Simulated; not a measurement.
# Match the bands to the compounds

MoS₂, MoSe₂ and MoTe₂ in single layers of one structure, each computed with PBE. They differ in one element alone, S, Se and Te, which stand in one column of the periodic table. Each panel has its zero at its own valence-band top.

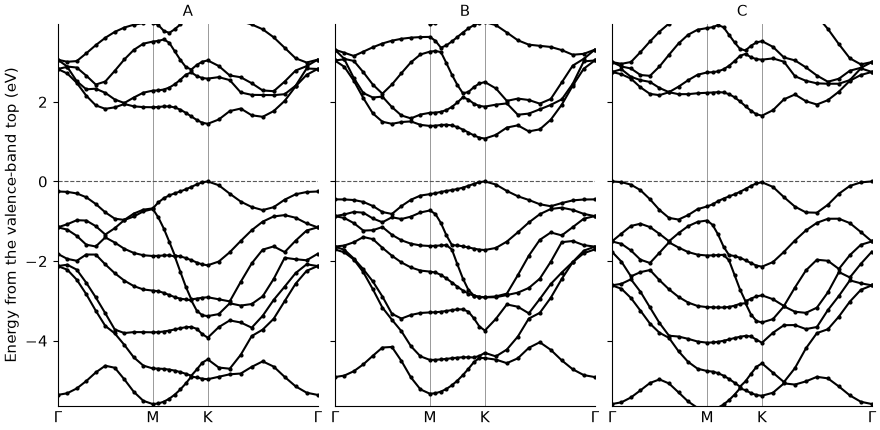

**Which panel shows which compound? The gap falls down the column in these runs.**

A is MoSe₂, B is MoTe₂ and C is MoS₂.

| compound | a (Å) | gap on the path (eV) | kind | valence top | conduction bottom |
| --- | --- | --- | --- | --- | --- |
| MoS₂ | 3.19 | 1.65 | indirect | Γ | K |
| MoSe₂ | 3.32 | 1.45 | direct | K | K |
| MoTe₂ | 3.56 | 1.08 | direct | K | K |

MoS₂ is indirect, MoSe₂ is direct and MoTe₂ is direct. Spin–orbit coupling is left out, which matters most for the heaviest of them.

What the underlying runs cost (SCF and bands, PBE, 3 atoms, k-mesh 12×12×1, cutoff 420 eV), on shared hosts:

| formula | hardware | wall time |
| --- | --- | --- |
| MoS2 | 1 × NVIDIA H100 80GB HBM3 (shared by up to 6 runs) with 2 threads of AMD EPYC 7R13 (Zen 3) | 8.1 s |
| MoSe2 | 1 × NVIDIA H100 80GB HBM3 (shared by up to 6 runs) with 3 threads of AMD EPYC 7R13 (Zen 3) | 11 s |
| Te2Mo | 1 × NVIDIA H100 80GB HBM3 (shared by up to 6 runs) with 2 threads of AMD EPYC 7R13 (Zen 3) | 12 s |
